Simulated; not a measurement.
**Converging the field response of a CsCaF3 (001), CsF faces film**

Aim: a convergence study of the equivalent conductor thickness of a CsCaF3 (001), CsF faces film, with the cost of each setting.

Calculated with an electronic-structure code; plane-wave DFT, PBE, built-in PAW, in the first sound run; inputs show where later runs differ.

**1. Starting point**

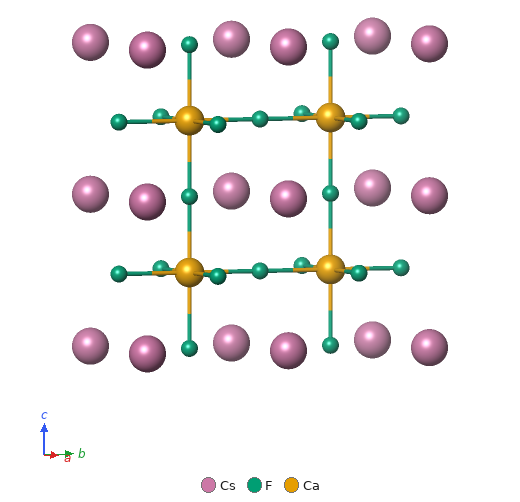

The cell as given, from the side, with the c axis up (caesium pink, fluorine teal, calcium orange). 1×2×1 cells are drawn. Some periodic images of atoms are drawn too.

The cell holds 12 atoms: 3 Cs, 7 F and 2 Ca. Its edges and angles: a = 4.520 Å, b = 4.520 Å, c = 27.040 Å, α = 90.0°, β = 90.0°, γ = 90.0°. It derives from CsCaF3 (perovskite CsCaF3). Vacuum lies along c.

**2. Run, setting first choice**

The first choice: the default cutoff of 420 eV, a 6×6×1 mesh, 18 Å of vacuum, 0.1 V/Å and a tight threshold. Each later run changes one input against this one; other functionals and files bring their own cutoffs.

input.yaml reads:

```yaml
crystal:
  lattice:
    - [4.52, 0.0, 0.0]
    - [0.0, 4.52, 0.0]
    - [0.0, 0.0, 27.04]
  atoms:
    - { symbol: Cs, position: [0.0, 0.0, 0.3328402367] }
    - { symbol: F, position: [0.5, 0.5, 0.3328402367] }
    - { symbol: Ca, position: [0.5, 0.5, 0.4164201183] }
    - { symbol: F, position: [0.0, 0.5, 0.4164201183] }
    - { symbol: F, position: [0.5, 0.0, 0.4164201183] }
    - { symbol: Cs, position: [0.0, 0.0, 0.5] }
    - { symbol: F, position: [0.5, 0.5, 0.5] }
    - { symbol: Ca, position: [0.5, 0.5, 0.5835798817] }
    - { symbol: F, position: [0.0, 0.5, 0.5835798817] }
    - { symbol: F, position: [0.5, 0.0, 0.5835798817] }
    - { symbol: Cs, position: [0.0, 0.0, 0.6671597633] }
    - { symbol: F, position: [0.5, 0.5, 0.6671597633] }
kpoints:
  mp_grid: { grid: [6, 6, 1] }
hamiltonian:
  xc: pbe
scf:
  occupations: { method: fixed }
  convergence: { dr2_threshold: 1.0e-10 }
efield:
  axis: 3
  dipole_correction: true
  ramp_position: 0.97
  ramp_width: 0.06
  amplitude: 0.1
output:
  write_potential: true
  write_density: true
  volumetric_format: npy
```

Started as:

```
> dft run input.yaml --threads 4 --pin off --max-ram 6144MiB --backend cpu --events-out ev --progress --plain --runs-dir out
```

Numbers of over 12 decimals in the logs are rounded to 6 here.

The program printed:

```text
Engine: dft, x86_64-unknown-linux-gnu
Pseudopotentials: kind: paw
Pseudopotential: Cs, paw, valence charge 9, recommended cutoff 420 eV (normal), Cs.paw
Pseudopotential: F, paw, valence charge 7, recommended cutoff 420 eV (normal), F.paw
Pseudopotential: Ca, paw, valence charge 10, recommended cutoff 420 eV (normal), Ca.paw
Functional definition: PBE
  parameter kappa = 0.804
  parameter beta = 0.066725
  exchange = pbe_x(kappa = kappa, mu = beta*pi^2/3)
  correlation = pbe_c(beta = beta)
Crystal: 12 atoms, lattice volume = 552.438 Å³
Basis set: ecut = 420 eV, 10795 PW (Γ)
Bands: 60, of which v1, the nominal top of the filled ones, is band 48 counted from 1 (47 counted from 0)
Symmetry: 8 space group operations
k-points: 10 of 36
Non-local potential: Cs, projectors of the file, l = 0: 3, l = 1: 2, l = 2: 2, l = 3: 2
Non-local potential: F, projectors of the file, l = 0: 2, l = 1: 2, l = 2: 1
Non-local potential: Ca, projectors of the file, l = 0: 3, l = 1: 2, l = 2: 2
PAW form: soft (Blöchl's): semilocal exchange-correlation on the pseudo side does not see the compensation charge
PAW one-centre angular grid: Cs, 194 points (default); XC on 64 Gauss nodes
PAW one-centre angular grid: F, 110 points (default); XC on 64 Gauss nodes
PAW one-centre angular grid: Ca, 110 points (default); XC on 64 Gauss nodes
Initial density: superposition of atomic densities (neutral atoms: chi_scale 0, normalization atom, screened)
Initial wavefunctions: pseudopotential atomic-orbital guess
Functional: x = pbe(κ = 0.804, μ = 0.219515), c = pbe(β = 0.066725)
SCF iter   1: F=—  HF=-26333.272659 eV  |F-HF|=—  |Δ(HF+E_count)|=         —  Δρ=6.32e-2  dr2=2.51e1  ethr=3.10e-3  p=0.141 e·Å  D=4.63e-2 V/Å  ΔV_dip=-1.25 eV  dr2_dipole=2.86e-3  V_vac-E_F(+/−)=13.26/12.04 eV  ⟨swp⟩=6.7  Hψ=2531  notcnv=0  defer=100
efield: sawtooth ramp at fractional position 0.9700 (set: `efield.ramp_position`, or a place that a band, a saddle search or an elastic batch's reference lends), width 0.0600; the density the first Hamiltonian is built on has a dipole p = 0.141 e·Å; the dipole correction subtracts the counter field D = 4.63e-2 V/Å, which shifts the + side's vacuum level by -1.25 eV against the − side's; the planar-averaged density in the ramp window peaks in size at 4.0e-7 e/Å³
preconditioner: auto → Resta (q_TF=auto, 2.038 Å⁻¹)  ε∞=1.7  [insulator: Δε(μ)=8.373 eV  Ē_g=17.985 eV  n_scr=88 (ndim 8)  ℏωp=15.2 eV  f_vac=0.522  ε∞_Penn≈1.7  vacuum switching on, ρ_ref=2.3e-2 e/Å³]
SCF iter   2: F=—  HF=-26325.756415 eV  |F-HF|=—  |Δ(HF+E_count)|=    7.52e0  Δρ=3.77e-2  dr2=3.45e0  ethr=3.10e-3  p=0.096 e·Å  D=3.15e-2 V/Å  ΔV_dip=-0.85 eV  dr2_dipole=7.97e-5  V_vac-E_F(+/−)=7.85/6.22 eV  ⟨swp⟩=6.6  Hψ=1771  notcnv=0  defer=88  κ⁻¹=1.0e0(r=1)
SCF iter   3: F=—  HF=-26324.891656 eV  |F-HF|=—  |Δ(HF+E_count)|=   8.65e-1  Δρ=8.54e-3  dr2=5.86e-1  ethr=3.10e-3  p=0.090 e·Å  D=2.94e-2 V/Å  ΔV_dip=-0.80 eV  dr2_dipole=6.94e-5  V_vac-E_F(+/−)=7.94/6.26 eV  ⟨swp⟩=2.9  Hψ=1188  notcnv=0  defer=92  κ⁻¹=1.5e-2(r=2)
SCF iter   4: F=—  HF=-26324.745358 eV  |F-HF|=—  |Δ(HF+E_count)|=   1.46e-1  Δρ=3.05e-3  dr2=3.01e-2  ethr=6.11e-4  p=0.076 e·Å  D=2.50e-2 V/Å  ΔV_dip=-0.68 eV  dr2_dipole=7.56e-6  V_vac-E_F(+/−)=6.52/4.72 eV  ⟨swp⟩=3.7  Hψ=1011  notcnv=0  defer=98  κ⁻¹=1.7e-3(r=3)
SCF iter   5: F=—  HF=-26324.745247 eV  |F-HF|=—  |Δ(HF+E_count)|=   1.10e-4  Δρ=1.09e-3  dr2=3.91e-3  ethr=3.13e-5  p=0.078 e·Å  D=2.57e-2 V/Å  ΔV_dip=-0.69 eV  dr2_dipole=1.70e-7  V_vac-E_F(+/−)=6.62/4.84 eV  ⟨swp⟩=3.1  Hψ=1140  notcnv=0  defer=100  κ⁻¹=4.6e-4(r=4)
SCF iter   6: F=—  HF=-26324.745893 eV  |F-HF|=—  |Δ(HF+E_count)|=   6.45e-4  Δρ=3.98e-4  dr2=4.69e-4  ethr=4.08e-6  p=0.079 e·Å  D=2.58e-2 V/Å  ΔV_dip=-0.70 eV  dr2_dipole=3.56e-10  V_vac-E_F(+/−)=6.58/4.80 eV  ⟨swp⟩=2.5  Hψ=955  notcnv=0  defer=100  κ⁻¹=1.6e-5(r=5)
SCF iter   7: F=—  HF=-26324.746282 eV  |F-HF|=—  |Δ(HF+E_count)|=   3.89e-4  Δρ=9.63e-5  dr2=4.71e-5  ethr=4.89e-7  p=0.079 e·Å  D=2.59e-2 V/Å  ΔV_dip=-0.70 eV  dr2_dipole=1.68e-9  V_vac-E_F(+/−)=6.56/4.78 eV  ⟨swp⟩=2.1  Hψ=1010  notcnv=0  defer=100  κ⁻¹=2.9e-7(r=6)
SCF iter   8: F=—  HF=-26324.746286 eV  |F-HF|=—  |Δ(HF+E_count)|=   4.54e-6  Δρ=4.13e-5  dr2=8.75e-6  ethr=4.91e-8  p=0.079 e·Å  D=2.59e-2 V/Å  ΔV_dip=-0.70 eV  dr2_dipole=1.53e-9  V_vac-E_F(+/−)=6.57/4.80 eV  ⟨swp⟩=3.0  Hψ=978  notcnv=0  defer=100  κ⁻¹=7.5e-8(r=7)
SCF iter   9: F=—  HF=-26324.746281 eV  |F-HF|=—  |Δ(HF+E_count)|=   5.14e-6  Δρ=6.19e-6  dr2=1.26e-7  ethr=9.11e-9  p=0.079 e·Å  D=2.59e-2 V/Å  ΔV_dip=-0.70 eV  dr2_dipole=5.90e-11  V_vac-E_F(+/−)=6.57/4.79 eV  ⟨swp⟩=2.0  Hψ=939  notcnv=0  defer=96  κ⁻¹=5.6e-9(r=8)
SCF iter  10: F=—  HF=-26324.746626 eV  |F-HF|=—  |Δ(HF+E_count)|=   3.45e-4  Δρ=2.47e-6  dr2=1.81e-8  ethr=1.31e-10  p=0.079 e·Å  D=2.59e-2 V/Å  ΔV_dip=-0.70 eV  dr2_dipole=9.45e-12  V_vac-E_F(+/−)=6.57/4.79 eV  ⟨swp⟩=2.0  Hψ=1000  notcnv=0  defer=93  κ⁻¹=1.6e-8(r=8)
SCF iter  11: F=—  HF=-26324.746626 eV  |F-HF|=—  |Δ(HF+E_count)|=   1.75e-8  Δρ=5.84e-7  dr2=1.07e-9  ethr=1.88e-11  p=0.079 e·Å  D=2.59e-2 V/Å  ΔV_dip=-0.70 eV  dr2_dipole=1.02e-14  V_vac-E_F(+/−)=6.57/4.79 eV  ⟨swp⟩=2.0  Hψ=929  notcnv=0  defer=93  κ⁻¹=5.8e-9(r=8)
SCF iter  12: F=-26324.746626 eV  HF=-26324.746626 eV  |F-HF|=6.55e-11  |Δ(HF+E_count)|=   1.23e-9  Δρ=1.78e-7  dr2=7.85e-11  ethr=1.00e-12  p=0.079 e·Å  D=2.59e-2 V/Å  ΔV_dip=-0.70 eV  dr2_dipole=3.00e-14  V_vac-E_F(+/−)=6.57/4.79 eV  ⟨swp⟩=25.2  Hψ=4015  notcnv=0
SCF 1 converged in 12 iterations: F = -26324.746626 eV  dr2 = 7.85e-11
  greatest PAW one-centre occupation: 0.995 electrons in one spin orbital (limit 2), on the Ca atom at site 2 (counted from 0), in its partial waves of l = 0
WARN: The output density's exchange-correlation potential varies sharply where the density is thin. Do not read a vacuum level from v_tot or v_xc, or from such a field of the output density. On a cell that repeats whose density bears no net charge and no dipole along the vacuum's axis use v_es (v_loc + v_h of the components); under efield.dipole_correction with no amplitude use v_es + v_field, which holds any externa [...]
SCF converged after 12 iterations
Stability not checked: this state was not tested for a lower state beside it, because the mixer in use, unlike msr1, does not test its closes by its own steps (another_mixer; see scf.mixing.algorithm and scf.lower_state_search)
Free energy (F): -26324.746626 eV
Harris-Foulkes:  -26324.746626 eV  (|F-HF|=6.55e-11)
Internal energy: -26324.746626 eV  (E = F + TS)
E sigma→0 (E₀):  -26324.746626 eV
Fermi energy:    -1.824087 eV
Dipole field:    D = 0.025877 V/Å  (p = 0.079002 e·Å, saw-weighted, corrected)
Work function:   not extracted (applied field tilts the vacuum); planar V_es + V_field profile in the machine report
Levels:          The Fermi level and band energies are counted from a zero that moves with the ramp; work functions are not
--- Per-component energies (eV) ---
  E_band       = -1056.583485
  E_kinetic    = 2436.645067
  E_local      = -73914.141352  (includes V_loc(G=0)·N_el)
  E_nonlocal   = 730.599035
  E_hartree    = 35895.723836
  E_xc         = -1364.525861
  E_vxc        = -1448.516011  (∫ρ·V_xc dr)
  E_paw        = -18319.719722  (= ΣΔE_a)
  E_vpaw       = -652.626983  (= ΣTr[D̂ρ^β])
  E_aug_tail   = 0.014491  (compensation charges beyond the density's cutoff)
  E_efield     = -0.006878  (sawtooth field / dipole correction)
  E_vefield    = -0.005856  (∫n·V_field dr)
  E_ewald      = 28210.664758
  E_smearing   = -0.000000  (= −TS)
  E_closure    = -0.000000  (closes the sum)
  Σ components = -26324.746626   (vs F -26324.746626, Δ=0.00e0)
--- Band table (eV; the first three rows and the last of 10) ---
  k-point 0: bands = [... 44 lower, -2.2864, -2.1400, -1.9206, -1.9206, 2.8627, 3.6213, 3.7989, 4.8725, ... 8 higher]
  k-point 1: bands = [... 44 lower, -2.3330, -2.1509, -1.9835, -1.9708, 3.0728, 3.8428, 4.0200, 5.1407, ... 8 higher]
  k-point 2: bands = [... 44 lower, -2.3927, -2.1657, -2.1079, -2.0508, 3.6510, 4.4177, 4.6276, 5.3548, ... 8 higher]
  k-point 9: bands = [... 44 lower, -2.1906, -2.1808, -1.8241, -1.8241, 5.3735, 5.3735, 5.7814, 5.8152, ... 8 higher]
```

Run time: 4.5 s. Hardware: 4 threads of AMD EPYC 9R45, shared host; peak memory 1.2 GiB; 15 s of CPU time.

Numbers from this step:

- gap on the k-mesh: 4.687 eV
- dipole along the normal: 0.07900 e·Å
- equivalent conductor thickness p/(ε₀AE): 6.997 Å

Running mean over 4.52 Å of the planar mean, with the applied field; the ramp of the sawtooth is left out. Table of electron's electrostatic potential energy less the highest filled level by z:

```
z (Å)  electron's electrostatic potential energy less the highest filled level (eV)
    4                                                                          5.11
    6                                                                          5.05
    8                                                                          2.82
   10                                                                         0.195
   12                                                                         0.216
   14                                                                         0.307
   16                                                                         0.384
   18                                                                          1.77
   20                                                                          4.20
   22                                                                          6.20
```

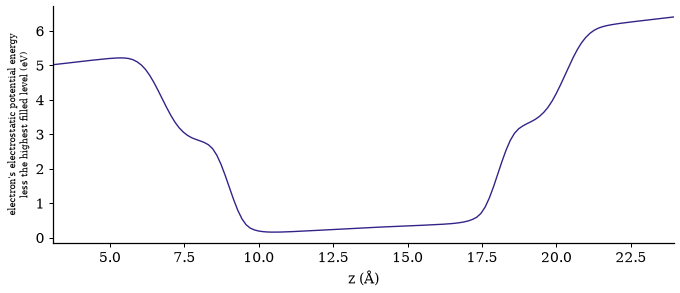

Electron's electrostatic potential energy less the highest filled level, plotted against z.

The dipole corresponds to a conductor 6.997 Å thick.

**3. Single point, box 27 Å**

Changes to input.yaml since step 2:

```diff
@@ -31,2 +31,4 @@
   amplitude: 0.1
+basis:
+  ecutwfc: "250 eV"
 output:
```

The program printed:

```text
Warning: basis.ecutwfc = 250 eV is below the records' recommended 420 eV, and the density's cutoff is lower with it unless basis.ecutrho_ratio is high enough to keep the records' density cutoff: compare with a run at a higher cutoff
[...]
k-point 0: bands = [... 44 lower, -2.3197, -2.1847, -1.9560, -1.9560, 2.7172, 3.4816, 3.5544, 4.6400, ... 8 higher]
  k-point 1: bands = [... 44 lower, -2.4017, -2.2022, -2.0547, -2.0326, 2.9256, 3.6924, 3.7846, 4.8858, ... 8 higher]
  k-point 2: bands = [... 44 lower, -2.4766, -2.2490, -2.1995, -2.1332, 3.5112, 4.2825, 4.3746, 5.3001, ... 8 higher]
  k-point 9: bands = [... 44 lower, -2.3160, -2.2672, -1.9477, -1.9477, 5.3282, 5.3282, 5.7216, 5.7571, ... 8 higher]
[key lines of the parts left out:]
SCF converged after 12 iterations
Free energy (F): -26303.918792 eV
Fermi energy:    -1.934741 eV
Dipole field:    D = 0.025734 V/Å  (p = 0.078564 e·Å, saw-weighted, corrected)
```

Wall time 1.8 s (4 threads); peak memory 0.7 GiB.

The dipole corresponds to a conductor 6.958 Å thick, -0.55 % from the first choice, at 0.43 times its CPU time.

**4. Single point, box 27 Å (run 2)**

Changes to input.yaml since step 3:

```diff
@@ -32,3 +32,3 @@
 basis:
-  ecutwfc: "250 eV"
+  ecutwfc: "330 eV"
 output:
```

The program printed:

```text
[...]
Crystal: 12 atoms, lattice volume = 552.438 Å³
Basis set: ecut = 330 eV, 7489 PW (Γ)
Bands: 60, of which v1, the nominal top of the filled ones, is band 48 counted from 1 (47 counted from 0)
Symmetry: 8 space group operations
k-points: 10 of 36
[...]
k-point 0: bands = [... 44 lower, -2.2975, -2.1522, -1.9306, -1.9306, 2.8372, 3.6075, 3.7021, 4.8132, ... 8 higher]
  k-point 1: bands = [... 44 lower, -2.3467, -2.1636, -1.9971, -1.9838, 3.0466, 3.8256, 3.9254, 5.0714, ... 8 higher]
  k-point 2: bands = [... 44 lower, -2.4048, -2.1763, -2.1199, -2.0614, 3.6267, 4.4018, 4.5301, 5.3494, ... 8 higher]
  k-point 9: bands = [... 44 lower, -2.2043, -2.1923, -1.8371, -1.8371, 5.3716, 5.3716, 5.7778, 5.8054, ... 8 higher]
[key lines of the parts left out:]
SCF converged after 12 iterations
Free energy (F): -26323.088550 eV
Fermi energy:    -1.837122 eV
Dipole field:    D = 0.025850 V/Å  (p = 0.078920 e·Å, saw-weighted, corrected)
```

Run time: 2.7 s. Hardware: 4 threads; peak memory 0.9 GiB; 10 s of CPU time.

The dipole corresponds to a conductor 6.990 Å thick, -0.10 % from the first choice, at 0.69 times its CPU time.

**5. Run, box 27 Å**

Changes to input.yaml since step 4:

```diff
@@ -32,3 +32,3 @@
 basis:
-  ecutwfc: "330 eV"
+  ecutwfc: "600 eV"
 output:
```

The program printed:

```text
[...]
Crystal: 12 atoms, lattice volume = 552.438 Å³
Basis set: ecut = 600 eV, 18361 PW (Γ)
Bands: 60, of which v1, the nominal top of the filled ones, is band 48 counted from 1 (47 counted from 0)
Symmetry: 8 space group operations
k-points: 10 of 36
[...]
k-point 0: bands = [... 44 lower, -2.2858, -2.1392, -1.9201, -1.9201, 2.8619, 3.6215, 3.7884, 4.8671, ... 8 higher]
  k-point 1: bands = [... 44 lower, -2.3323, -2.1501, -1.9830, -1.9702, 3.0720, 3.8428, 4.0096, 5.1342, ... 8 higher]
  k-point 2: bands = [... 44 lower, -2.3921, -2.1649, -2.1074, -2.0503, 3.6504, 4.4178, 4.6170, 5.3555, ... 8 higher]
  k-point 9: bands = [... 44 lower, -2.1899, -2.1799, -1.8236, -1.8236, 5.3747, 5.3747, 5.7815, 5.8157, ... 8 higher]
[key lines of the parts left out:]
SCF converged after 12 iterations
Free energy (F): -26324.781480 eV
Fermi energy:    -1.823553 eV
Dipole field:    D = 0.025880 V/Å  (p = 0.079012 e·Å, saw-weighted, corrected)
```

Elapsed: 7.1 s, on 4 threads; peak memory 1.8 GiB.

The dipole corresponds to a conductor 6.998 Å thick, +0.01 % from the first choice, at 1.8 times its CPU time.

**6. Single point, box 27 Å (run 3)**

Changes to input.yaml since step 5:

```diff
@@ -19,3 +19,3 @@
 kpoints:
-  mp_grid: { grid: [6, 6, 1] }
+  mp_grid: { grid: [1, 1, 1] }
 hamiltonian:
@@ -31,4 +31,2 @@
   amplitude: 0.1
-basis:
-  ecutwfc: "600 eV"
 output:
```

The program printed:

```text
[...]
Crystal: 12 atoms, lattice volume = 552.438 Å³
Basis set: ecut = 420 eV, 10795 PW (Γ)
Bands: 60, of which v1, the nominal top of the filled ones, is band 48 counted from 1 (47 counted from 0)
Symmetry: 8 space group operations
k-points: 1
[...]
Internal energy: -26318.592865 eV  (E = F + TS)
E sigma→0 (E₀):  -26318.592865 eV
Fermi energy:    -1.658465 eV
Dipole field:    D = 0.027101 V/Å  (p = 0.082738 e·Å, saw-weighted, corrected)
Work function:   not extracted (applied field tilts the vacuum); planar V_es + V_field profile in the machine report
[...]
--- Band table (eV) ---
  k-point 0: bands = [... 44 lower, -1.9964, -1.9250, -1.6585, -1.6585, 2.8478, 3.5944, 3.8118, 4.9063, ... 8 higher]
[key lines of the parts left out:]
SCF converged after 12 iterations
Free energy (F): -26318.592865 eV
```

Elapsed: 0.62 s, on 4 threads; peak memory 0.54 GiB; 1.9 s of CPU time.

The dipole corresponds to a conductor 7.328 Å thick, +4.73 % from the first choice, at 0.13 times its CPU time.

**7. Run, box 27 Å (run 2)**

Changes to input.yaml since step 6:

```diff
@@ -19,3 +19,3 @@
 kpoints:
-  mp_grid: { grid: [1, 1, 1] }
+  mp_grid: { grid: [2, 2, 1] }
 hamiltonian:
```

The program printed:

```text
[...]
Crystal: 12 atoms, lattice volume = 552.438 Å³
Basis set: ecut = 420 eV, 10795 PW (Γ)
Bands: 60, of which v1, the nominal top of the filled ones, is band 48 counted from 1 (47 counted from 0)
Symmetry: 8 space group operations
k-points: 3 of 4
[...]
--- Band table (eV) ---
  k-point 0: bands = [... 44 lower, -2.2856, -2.1421, -1.9211, -1.9211, 2.8645, 3.6221, 3.8005, 4.8740, ... 8 higher]
  k-point 1: bands = [... 44 lower, -2.4277, -2.1699, -2.1589, -2.0962, 4.4480, 4.5603, 5.1477, 5.2450, ... 8 higher]
  k-point 2: bands = [... 44 lower, -2.1896, -2.1835, -1.8244, -1.8244, 5.3758, 5.3758, 5.7834, 5.8181, ... 8 higher]
[key lines of the parts left out:]
SCF converged after 12 iterations
Free energy (F): -26324.659718 eV
Fermi energy:    -1.824375 eV
Dipole field:    D = 0.025922 V/Å  (p = 0.079140 e·Å, saw-weighted, corrected)
```

Wall time 1.1 s (4 threads); peak memory 0.87 GiB; 3.8 s of CPU time.

The dipole corresponds to a conductor 7.009 Å thick, +0.17 % from the first choice, at 0.26 times its CPU time.

**8. Run, box 27 Å (run 3)**

Changes to input.yaml since step 7:

```diff
@@ -19,3 +19,3 @@
 kpoints:
-  mp_grid: { grid: [2, 2, 1] }
+  mp_grid: { grid: [3, 3, 1] }
 hamiltonian:
```

The program printed:

```text
[...]
Crystal: 12 atoms, lattice volume = 552.438 Å³
Basis set: ecut = 420 eV, 10795 PW (Γ)
Bands: 60, of which v1, the nominal top of the filled ones, is band 48 counted from 1 (47 counted from 0)
Symmetry: 8 space group operations
k-points: 3 of 9
[...]
--- Band table (eV) ---
  k-point 0: bands = [... 44 lower, -2.2863, -2.1401, -1.9206, -1.9206, 2.8628, 3.6213, 3.7990, 4.8726, ... 8 higher]
  k-point 1: bands = [... 44 lower, -2.3925, -2.1657, -2.1079, -2.0507, 3.6512, 4.4178, 4.6276, 5.3549, ... 8 higher]
  k-point 2: bands = [... 44 lower, -2.2177, -2.1746, -2.0408, -1.8516, 4.3419, 5.0632, 5.3850, 5.6356, ... 8 higher]
[key lines of the parts left out:]
SCF converged after 12 iterations
Free energy (F): -26324.743792 eV
Fermi energy:    -1.851621 eV
Dipole field:    D = 0.025879 V/Å  (p = 0.079008 e·Å, saw-weighted, corrected)
```

It took 1.6 s on 4 threads; peak memory 0.82 GiB; 5.9 s of CPU time.

The dipole corresponds to a conductor 6.998 Å thick, +0.01 % from the first choice, at 0.40 times its CPU time.

**9. Single point, box 27 Å (run 4)**

Changes to input.yaml since step 8:

```diff
@@ -19,3 +19,3 @@
 kpoints:
-  mp_grid: { grid: [3, 3, 1] }
+  mp_grid: { grid: [12, 12, 1] }
 hamiltonian:
```

The program printed:

```text
[...]
Crystal: 12 atoms, lattice volume = 552.438 Å³
Basis set: ecut = 420 eV, 10795 PW (Γ)
Bands: 60, of which v1, the nominal top of the filled ones, is band 48 counted from 1 (47 counted from 0)
Symmetry: 8 space group operations
k-points: 28 of 144
[...]
k-point 0: bands = [... 44 lower, -2.2864, -2.1400, -1.9206, -1.9206, 2.8627, 3.6213, 3.7990, 4.8726, ... 8 higher]
  k-point 1: bands = [... 44 lower, -2.3013, -2.1426, -1.9376, -1.9354, 2.9165, 3.6790, 3.8557, 4.9469, ... 8 higher]
  k-point 2: bands = [... 44 lower, -2.3330, -2.1509, -1.9835, -1.9708, 3.0728, 3.8428, 4.0201, 5.1407, ... 8 higher]
  k-point 27: bands = [... 44 lower, -2.1905, -2.1808, -1.8241, -1.8241, 5.3735, 5.3735, 5.7814, 5.8152, ... 8 higher]
[key lines of the parts left out:]
SCF converged after 12 iterations
Free energy (F): -26324.746813 eV
Fermi energy:    -1.824080 eV
Dipole field:    D = 0.025877 V/Å  (p = 0.079002 e·Å, saw-weighted, corrected)
```

Run time: 12 s. Hardware: 4 threads; peak memory 1.6 GiB.

The dipole corresponds to a conductor 6.997 Å thick, -0.00 % from the first choice, at 3.0 times its CPU time.

(Continued in part 2 of 3.)

[Logs are printed without paths, hosts, clocks, repeated set-up lines and the standing remarks that a program may print on its own settings, such as how far it seeks lower states.]

[Hosts, paths, dates, database ids (printed as entryN), source tags and the programs' standing remarks are cut or masked in the printed files.]

[Maps of the electrostatic potential energy from the program leave out the sawtooth potential of an applied field or a dipole correction, so their vacuum need not be flat; planar profiles and work functions include it.]
